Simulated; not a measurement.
# Simulated STM of Al(100)-(2x1) missing row, part 2 of 2

What would an STM show on Al(100)-(2x1) missing row at several biases?

Plane-wave DFT, PBE, built-in PAW (the session's first sound run).

So far, work function, upper face (eV): step 2 (relaxing the slab) 4.33.

## 3. Band densities for the images

This step: plane-wave DFT, PBE, built-in PAW; Tersoff-Hamann images.

In the Tersoff-Hamann model the current follows the density of the states between the Fermi level and the bias, at the tip's place. That density is a faint tail, so the mesh is dense, empty bands are added and converged tightly, and narrow windows give the spectrum.

The input, input.yaml:

```yaml
crystal:
  lattice:
    - [5.7275649276, 0.0, 0.0]
    - [0.0, 2.8637824638, 0.0]
    - [0.0, 0.0, 23.075]
  atoms:
    - { symbol: Al, position: [0.25, 0.5, 0.3683640303] }
    - { symbol: Al, position: [0.75, 0.5, 0.3683640303] }
    - { symbol: Al, position: [0.0, 0.0, 0.4561213434] }
    - { symbol: Al, position: [0.5, 0.0, 0.4561213434] }
    - { symbol: Al, position: [0.257965502, 0.5, 0.5472860354] }
    - { symbol: Al, position: [0.742034498, 0.5, 0.5472860354] }
    - { symbol: Al, position: [0.0, 0.0, 0.6305606617] }
kpoints:
  mp_grid: { grid: [10, 20, 1] }
hamiltonian:
  xc: pbe
scf:
  occupations: { method: fermi_dirac, width: 0.05 }
  convergence: { dr2_threshold: 1.0e-09 }
  n_extra_bands: 17
efield:
  axis: 3
  dipole_correction: true
  ramp_position: 0.97
  ramp_width: 0.06
output:
  band_densities:
    - { e_range: [-0.3, 0] }
    - { e_range: [-1.0, 0] }
    - { e_range: [-2.0, 0] }
    - { e_range: [0, 0.3] }
    - { e_range: [0, 1.0] }
    - { e_range: [0, 2.0] }
    - { e_range: [-2.0, -1.8] }
    - { e_range: [-1.8, -1.6] }
    - { e_range: [-1.6, -1.4] }
    - { e_range: [-1.4, -1.2] }
    - { e_range: [-1.2, -1.0] }
    - { e_range: [-1.0, -0.8] }
    - { e_range: [-0.8, -0.6] }
    - { e_range: [-0.6, -0.4] }
    - { e_range: [-0.4, -0.2] }
    - { e_range: [-0.2, 0.0] }
    - { e_range: [0.0, 0.2] }
    - { e_range: [0.2, 0.4] }
    - { e_range: [0.4, 0.6] }
    - { e_range: [0.6, 0.8] }
    - { e_range: [0.8, 1.0] }
    - { e_range: [1.0, 1.2] }
    - { e_range: [1.2, 1.4] }
    - { e_range: [1.4, 1.6] }
    - { e_range: [1.6, 1.8] }
    - { e_range: [1.8, 2.0] }
  band_residual_tolerance: 0.0001
  dos: { projected: true, e_range: [-5, 4] }
  write_potential: true
  write_density: true
  volumetric_format: npy
```

On the command line:

```sh
dft run input.yaml --threads 2 --pin off --max-ram 3072MiB --backend cpu --events-out ev --progress --plain --runs-dir out
```

Numbers of over 12 decimals in the logs are rounded to 6 here.

Output:

```text
[...]
Crystal: 7 atoms, lattice volume = 378.488 Å³
Basis set: ecut = 420 eV, 7423 PW (Γ)
Bands: 28, of which v1, the nominal top of the filled ones, is band 11 counted from 1 (10 counted from 0)
Symmetry: 4 space group operations
[...]
k-points: 66 of 200
[...]
SCF iter   1: F=—  HF=-3760.308876 eV  |F-HF|=—  |Δ(HF+E_count)|=         —  Δρ=1.25e-3  dr2=8.10e-2  ethr=1.77e-3  p=-0.012 e·Å  D=-5.58e-3 V/Å  ΔV_dip=0.13 eV  dr2_dipole=2.46e-2  V_vac-E_F(+/−)=4.33/4.20 eV  ⟨swp⟩=8.5  Hψ=12006  notcnv=0  defer=290
[...]
SCF iter   8: F=-3760.304619 eV  HF=-3760.304619 eV  |F-HF|=2.21e-10  |Δ(HF+E_count)|=   2.30e-9  Δρ=1.20e-7  dr2=1.18e-10  ethr=4.76e-12  p=0.003 e·Å  D=1.50e-3 V/Å  ΔV_dip=-0.03 eV  dr2_dipole=1.54e-12  V_vac-E_F(+/−)=4.37/4.40 eV  ⟨swp⟩=22.2  Hψ=14881  notcnv=0
SCF 1 converged in 8 iterations: F = -3760.304619 eV  dr2 = 1.18e-10
[...]
SCF converged after 8 iterations
Free energy (F): -3760.304619 eV
[...]
Internal energy: -3760.269366 eV  (E = F + TS)
E sigma→0 (E₀):  -3760.286993 eV
Entropy (-TS):   -0.035254 eV (-5.036 meV/atom)
Fermi energy:    -0.566412 eV
Dipole field:    D = 0.001502 V/Å  (p = 0.003142 e·Å, saw-weighted, corrected)
Work function:   Φ+ = 4.3663 eV   Φ− = 4.4010 eV
[...]
--- Band table (eV; the first three rows and the last of 66) ---
  k-point 0: bands = [... 7 lower, -3.9478, -2.3421, -1.8582, -1.1097, 0.2500, 1.4218, 1.7784, 3.0952, ... 13 higher]
  k-point 1: bands = [... 7 lower, -3.9052, -2.2996, -1.8161, -1.0679, 0.2918, 1.4625, 1.8203, 3.1358, ... 13 higher]
  k-point 2: bands = [... 7 lower, -3.7776, -2.1722, -1.6901, -0.9427, 0.4169, 1.5793, 1.9439, 2.9816, ... 13 higher]
  k-point 65: bands = [... 7 lower, -3.2849, -1.9470, -1.6043, -0.6248, -0.2094, 0.7369, 0.9858, 1.8018, ... 13 higher]
--- Band densities, each state counted as filled ---
  window                                       electrons  max residual (eV)  cut levels
  e_range: [-0.3, 0]                            1.130000             1.1e-5           0
  e_range: [-1, 0]                              3.350000             1.1e-5           0
  e_range: [-2, 0]                              6.460000             1.1e-5           0
  e_range: [0, 0.3]                             1.020000             4.3e-5           0
  e_range: [0, 1]                               3.290000             4.7e-5           0
  e_range: [0, 2]                               6.640000             4.7e-5           0
  e_range: [-2, -1.8]                           0.560000             5.8e-6           0
  e_range: [-1.8, -1.6]                         0.620000             5.7e-6           0
  e_range: [-1.6, -1.4]                         0.440000             5.8e-6           0
  e_range: [-1.4, -1.2]                         0.740000             6.1e-6           0
  e_range: [-1.2, -1]                           0.750000             6.8e-6           0
  e_range: [-1, -0.8]                           0.530000             5.8e-6           0
  e_range: [-0.8, -0.6]                         0.510000             6.1e-6           0
  e_range: [-0.6, -0.4]                         0.840000             5.9e-6           0
  e_range: [-0.4, -0.2]                         0.680000             5.6e-6           0
  e_range: [-0.2, 0]                            0.790000             1.1e-5           0
  e_range: [0, 0.2]                             0.780000             3.6e-5           0
  e_range: [0.2, 0.4]                           0.430000             4.7e-5           0
  e_range: [0.4, 0.6]                           0.590000             3.8e-5           0
  e_range: [0.6, 0.8]                           0.670000             2.7e-5           0
  e_range: [0.8, 1]                             0.820000             3.1e-5           0
  e_range: [1, 1.2]                             0.610000             3.9e-5           0
  e_range: [1.2, 1.4]                           0.740000             3.4e-5           0
  e_range: [1.4, 1.6]                           0.860000             3.4e-5           0
  e_range: [1.6, 1.8]                           0.590000             3.0e-5           0
  e_range: [1.8, 2]                             0.550000             2.7e-5           0
```

Elapsed: 72 s, on 2 threads of Arm Neoverse N1, shared host; peak memory 1.1 GiB; 2.3 min of CPU time.

In the SCF lines HF is the Harris–Foulkes energy and dr2 the Hartree energy of the density residual, in eV; the loop may stop once dr2 is under the threshold and the program's other checks hold. Hψ counts applications of the Hamiltonian.

This step gave:

```
energy at zero smearing        : -3760.2870 eV
work function, upper face      : 4.366 eV
work function, lower face      : 4.401 eV
dipole along the normal        : 0.003142 e·Å
decay constant at -0.3 V       : 1.146 Å⁻¹
decay constant at -1 V         : 1.174 Å⁻¹
decay constant at -2 V         : 1.192 Å⁻¹
decay constant at +0.3 V       : 1.156 Å⁻¹
decay constant at +1 V         : 1.104 Å⁻¹
decay constant at +2 V         : 1.056 Å⁻¹
step between the vacuum levels : -0.03466 eV
```

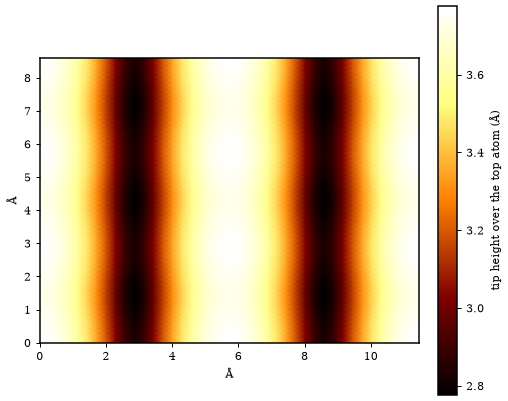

Tip height over the top atom over a1 and a2. Constant current at the density 2.578e-05 e/Å^3, sample bias +0.3 V. The cell is repeated, with its origin at the lower left corner.

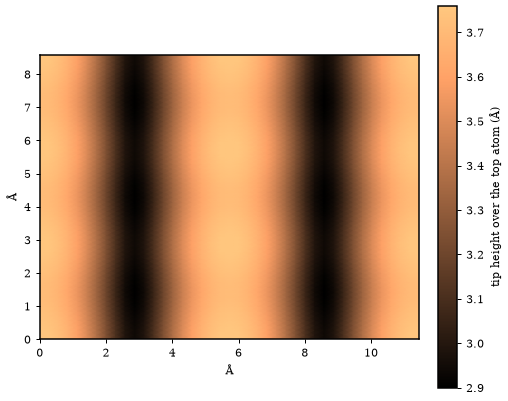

Tip height over the top atom over a1 and a2. Constant current at the density 9.498e-05 e/Å^3, sample bias +1 V. The cell is repeated, with its origin at the lower left corner.

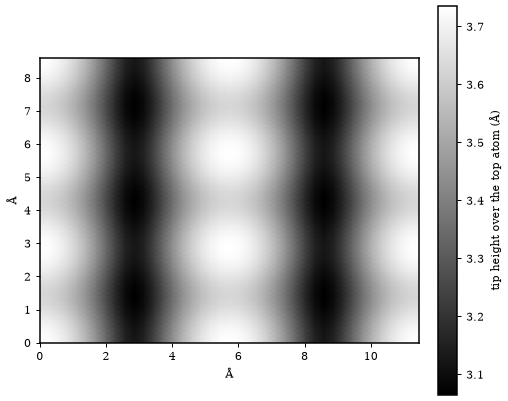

Tip height over the top atom over a1 and a2. Constant current at the density 2.195e-04 e/Å^3, sample bias +2 V. The cell is repeated, with its origin at the lower left corner.

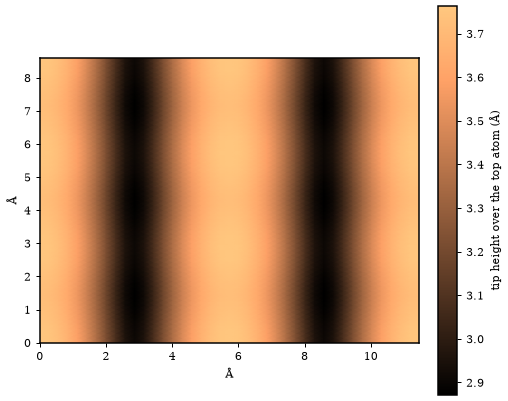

Tip height over the top atom over a1 and a2. Constant current at the density 3.857e-05 e/Å^3, sample bias -0.3 V. The cell is repeated, with its origin at the lower left corner.

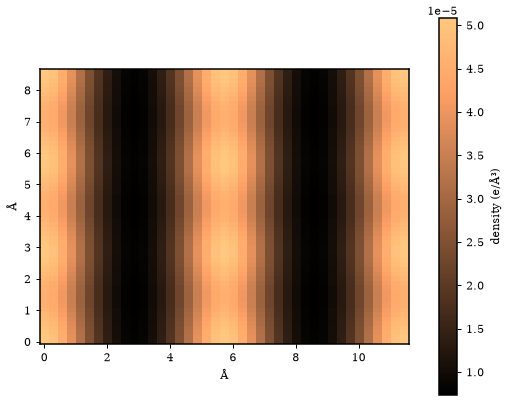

Density over a1 and a2. Constant height 3.5 Å over the top atom, sample bias +0.3 V. The cell is repeated, with its origin at the lower left corner.

The local density of states 4 A over the top atom by energy, zero at the Fermi level; values in e/(Å³ eV):

```csv
energy (eV),mean over the cell,over Al (atom 7)
-1.90,3.3e-6,5.6e-6
-1.70,4.7e-6,9.3e-6
-1.50,5.3e-6,1.0e-5
-1.30,2.2e-5,3.9e-5
-1.10,2.9e-5,5.5e-5
-0.90,2.2e-5,4.2e-5
-0.70,1.1e-5,2.3e-5
-0.50,4.9e-5,9.7e-5
-0.30,3.1e-5,5.8e-5
-0.10,3.5e-5,5.9e-5
0.10,3.1e-5,5.6e-5
0.30,2.4e-5,4.0e-5
0.50,2.4e-5,4.3e-5
0.70,3.8e-5,5.6e-5
0.90,4.2e-5,7.3e-5
1.10,2.4e-5,4.1e-5
1.30,4.4e-5,8.4e-5
1.50,4.7e-5,7.6e-5
1.70,4.4e-5,4.4e-5
1.90,6.5e-5,8.0e-5
```

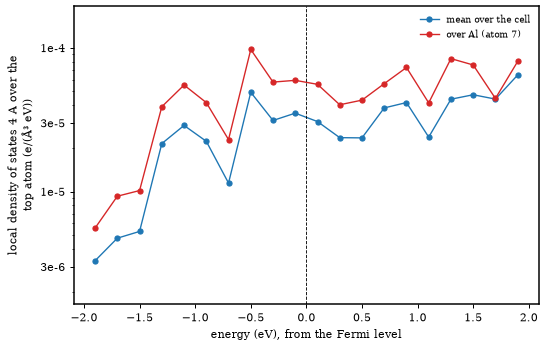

Local density of states 4 A over the top atom, plotted against energy.

States from -2 to 0 eV. The planar mean of the window's density by height over the top atom:

```csv
height over the top atom (Å),planar mean of the window's density (e/Å³)
1.50,0.0114
1.75,0.00706
2.00,0.00420
2.25,0.00244
2.50,0.00140
2.75,7.9e-4
3.00,4.5e-4
3.25,2.5e-4
3.50,1.4e-4
3.75,7.7e-5
4.00,4.3e-5
4.25,2.3e-5
4.50,1.3e-5
4.75,7.0e-6
5.00,3.8e-6
5.25,2.1e-6
5.50,1.1e-6
5.75,6.2e-7
6.00,3.4e-7
6.25,1.8e-7
6.50,1.0e-7
6.75,5.6e-8
7.00,3.1e-8
```

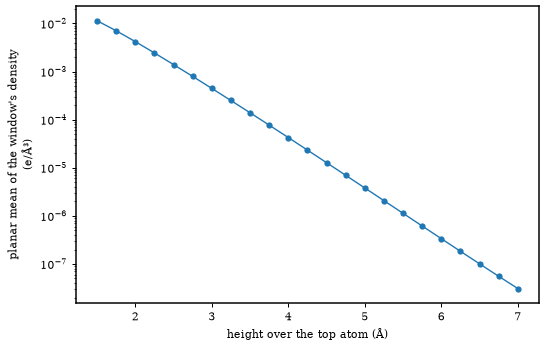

Planar mean of the window's density against height over the top atom.

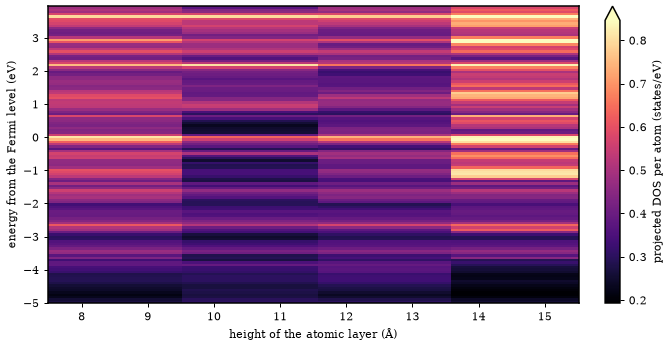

Projected DOS per atom over height of the atomic layer and energy from the Fermi level. Layers: Al2 Al2 Al2 Al from below.

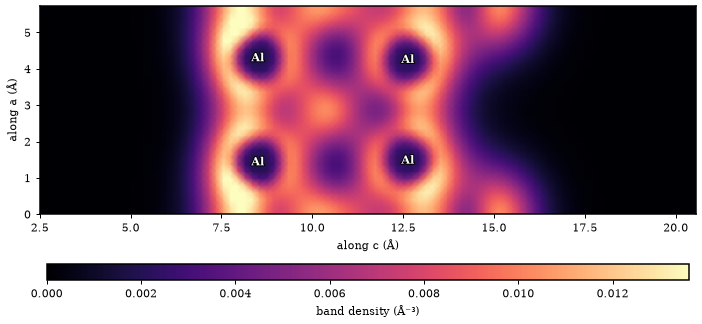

Band density in the ca plane at fractional y = 0.500, with atoms of Al within 0.2 Å of it. The far vacuum is left out of the map.

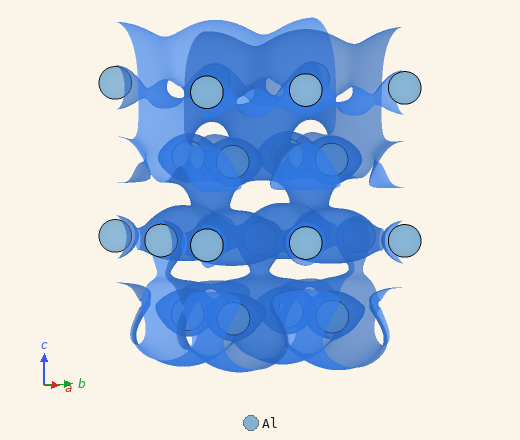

Surface of band density = 0.0071 Å⁻³, which holds about 70 % of the integral of its size. 1×2×1 cells are drawn.

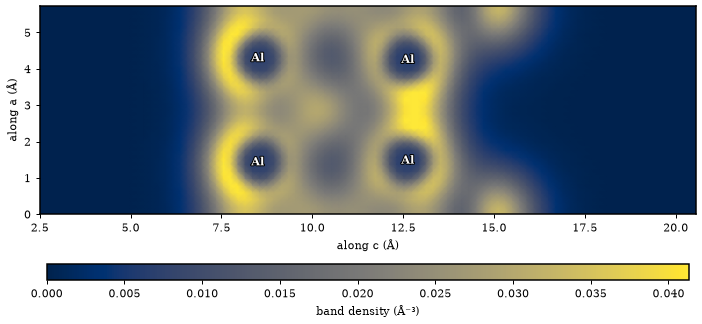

Band density in the ca plane at fractional y = 0.500, with atoms of Al within 0.2 Å of it. The far vacuum is left out of the map.

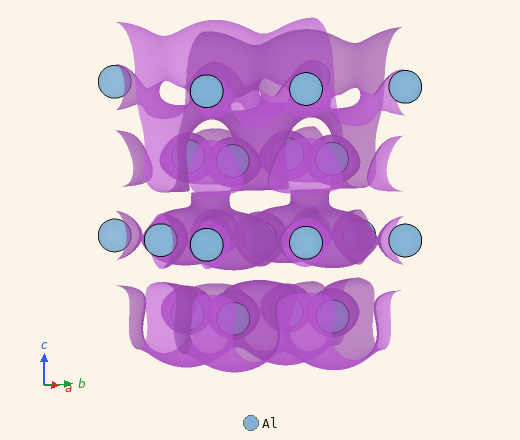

Surface of band density = 0.022 Å⁻³, which holds about 70 % of the integral of its size. 1×2×1 cells are drawn.

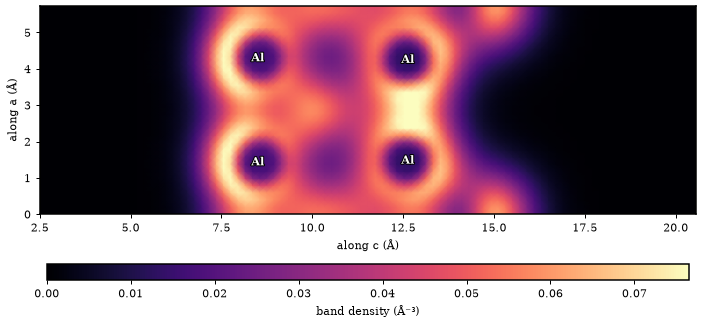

Band density in the ca plane at fractional y = 0.500, with atoms of Al within 0.2 Å of it. The far vacuum is left out of the map.

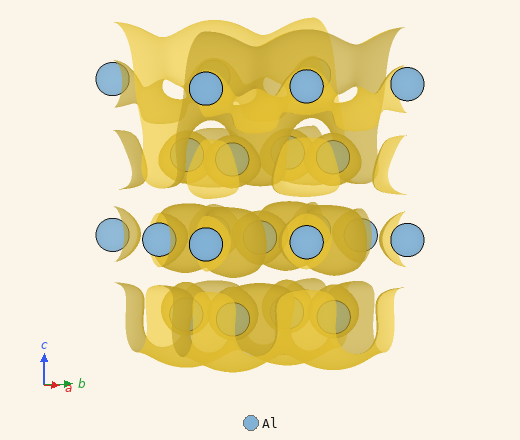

Surface of band density = 0.043 Å⁻³, which holds about 70 % of the integral of its size. 1×2×1 cells are drawn.

By hand: a state at energy E under a flat barrier decays with κ = 0.512 √(barrier in eV) Å⁻¹. For the window at +0.3 V the mean barrier is 4.37 − (+0.15) = 4.22 eV, so κ = 1.05 Å⁻¹ for states at the zone centre; the fit gives 1.16 Å⁻¹. It is larger, as for states with momentum along the surface, which decay faster.

Over the biases and setpoints the corrugation runs from 0.67 to 1.1 Å.

## 4. Varying the input

A run with a changed input: it repeats the earlier run that gave the images with kpoints.mp_grid.grid from [10, 20, 1] to [3, 5, 1]; its output block differs too.

input.yaml, the sections that differ from step 3:

```yaml
kpoints:
  mp_grid: { grid: [3, 5, 1] }
output:
  band_densities: [{ e_range: [-1.0, 0] }, { e_range: [0, 1.0] }]
  write_potential: true
  write_density: true
  volumetric_format: npy
# crystal, hamiltonian, scf, efield: as in step 3
```

Output:

```text
[...]
Crystal: 7 atoms, lattice volume = 378.488 Å³
Basis set: ecut = 420 eV, 7423 PW (Γ)
Bands: 28, of which v1, the nominal top of the filled ones, is band 11 counted from 1 (10 counted from 0)
Symmetry: 4 space group operations
[...]
k-points: 6 of 15
[...]
SCF iter   1: F=—  HF=-3760.378461 eV  |F-HF|=—  |Δ(HF+E_count)|=         —  Δρ=2.25e-3  dr2=2.12e-1  ethr=1.77e-3  p=-0.012 e·Å  D=-5.58e-3 V/Å  ΔV_dip=0.13 eV  dr2_dipole=1.02e-4  V_vac-E_F(+/−)=4.33/4.21 eV  ⟨swp⟩=8.3  Hψ=1116  notcnv=0  defer=26
[...]
SCF iter   9: F=-3760.350563 eV  HF=-3760.350563 eV  |F-HF|=1.49e-9  |Δ(HF+E_count)|=   3.99e-8  Δρ=2.81e-7  dr2=4.78e-10  ethr=4.76e-12  p=0.009 e·Å  D=4.09e-3 V/Å  ΔV_dip=-0.09 eV  dr2_dipole=5.53e-12  V_vac-E_F(+/−)=4.49/4.58 eV  ⟨swp⟩=17.0  Hψ=1294  notcnv=0
SCF 1 converged in 9 iterations: F = -3760.350563 eV  dr2 = 4.78e-10
[...]
SCF converged after 9 iterations
Free energy (F): -3760.350563 eV
[...]
Internal energy: -3760.319323 eV  (E = F + TS)
E sigma→0 (E₀):  -3760.334943 eV
Entropy (-TS):   -0.031240 eV (-4.463 meV/atom)
Fermi energy:    -0.653971 eV
Dipole field:    D = 0.004094 V/Å  (p = 0.008563 e·Å, saw-weighted, corrected)
Work function:   Φ+ = 4.4867 eV   Φ− = 4.5811 eV
[...]
--- Band table (eV; the first three rows and the last of 6) ---
  k-point 0: bands = [... 7 lower, -4.0379, -2.4159, -1.8964, -1.1919, 0.1848, 1.3704, 1.7258, 3.0678, ... 13 higher]
  k-point 1: bands = [... 7 lower, -3.3563, -1.7374, -1.2268, -0.5307, -0.0078, 0.8505, 1.7227, 2.0451, ... 13 higher]
  k-point 2: bands = [... 7 lower, -2.0743, -1.9981, -1.3328, -0.8458, -0.3328, 0.0030, 0.2574, 0.7575, ... 13 higher]
  k-point 5: bands = [... 7 lower, -2.5128, -1.7465, -1.2108, -0.7609, -0.2809, -0.0940, 0.6634, 1.3574, ... 13 higher]
--- Band densities, each state counted as filled ---
  window                                       electrons  max residual (eV)  cut levels
  e_range: [-1, 0]                              3.600000             7.8e-6           0
  e_range: [0, 1]                               3.600000             6.5e-5           0
```

The job ended after 7.2 s (2 threads; peak memory 0.46 GiB).

```csv
quantity,this run,earlier run,difference
"work function, upper face (eV)",4.487,4.366,0.12
"work function, lower face (eV)",4.581,4.401,0.18
dipole along the normal (e·Å),0.008563,0.003142,0.0054
decay constant at -1 V (Å⁻¹),1.192,1.174,0.018
"corrugation at -1 V, setpoint from 3.5 Å (Å)",1.085,1.085,2.8e-4
decay constant at +1 V (Å⁻¹),1.117,1.104,0.013
"corrugation at +1 V, setpoint from 3.5 Å (Å)",0.6965,0.8605,-0.16
```

What moves beyond 0.01 in its unit (for the dipole 0.5 % and 5e-5 e·Å, for corrugations under 0.1 Å a tenth of their size): dipole along the normal (+0.00542 e·Å), work function, lower face (+0.18 eV), corrugation at +1 V, setpoint from 3.5 Å (-0.164 Å), work function, upper face (+0.12 eV) and decay constant at -1 V (+0.018 Å⁻¹), among others.

The change shows in the results, which are not taken further.

## 5. Varying the input

An input spoilt on purpose, to show how the run answers: it repeats the earlier run that gave the images with scf.occupations from method: fermi_dirac, width: 0.05 removed, and scf.max_iter set to 100; its output block differs too.

input.yaml: that of step 4 with these lines changed.

```diff
@@ -14,3 +14,3 @@
 kpoints:
-  mp_grid: { grid: [3, 5, 1] }
+  mp_grid: { grid: [10, 20, 1] }
 hamiltonian:
@@ -18,5 +18,5 @@
 scf:
-  occupations: { method: fermi_dirac, width: 0.05 }
   convergence: { dr2_threshold: 1.0e-09 }
   n_extra_bands: 17
+  max_iter: 100
 efield:
```

Output:

```text
Error: YAML parse error: `scf.occupations.method` is required: fixed only where the cell keeps a band gap throughout the run, explicit beside scf.occupations.values (under evaluate: without them), else a smearing such as fermi_dirac (scf.occupations.width is optional; its entry in the input reference gives the default)
```

Run time: 0.03 s. Hardware: 2 threads; peak memory 0.022 GiB.

The program refused the input before any cycle.

The program's message: “Error: YAML parse error: `scf.occupations.method` is required: fixed only where the cell keeps a band gap throughout the run, explicit beside scf.occupations.values (under evaluate: without them), els …”

The fault put into the input: no occupation method.

## 6. Summary of results

```yaml
work_function: 4.37 eV
filled_states_sample_bias_minus_0p3_v_setpoint_the_mean_density_at_3p5_a: corrugation 0.89 Å, highest over Al
filled_states_sample_bias_minus_1_v_setpoint_the_mean_density_at_3p5_a: corrugation 1.1 Å, highest over Al
filled_states_sample_bias_minus_2_v_setpoint_the_mean_density_at_3p5_a: corrugation 1.1 Å, highest over Al
empty_states_sample_bias_plus_0p3_v_setpoint_the_mean_density_at_3p5_a: corrugation 1.00 Å, highest over Al
empty_states_sample_bias_plus_1_v_setpoint_the_mean_density_at_3p5_a: corrugation 0.86 Å, highest over Al
empty_states_sample_bias_plus_2_v_setpoint_the_mean_density_at_3p5_a: corrugation 0.67 Å, highest over Al
```

What this shows: The bright spots lie over Al in the filled states and over Al in the empty states, with corrugations from 0.67 to 1.1 Å. Between 3 and 5 Å the density falls as exp(−2κz) with κ from 1.06 to 1.19 Å⁻¹, so the current drops by a factor of 8.3 to 11 per ångström. The Tersoff-Hamann model takes an s-wave tip and leaves out forces between tip and sample. The in-plane cell was held at the value typed in, not relaxed.

[Logs are printed without paths, hosts, clocks, repeated set-up lines and the standing remarks that a program may print on its own settings, such as how far it seeks lower states.]

[Hosts, paths, dates, database ids (printed as entryN), source tags and the programs' standing remarks are cut or masked in the printed files.]
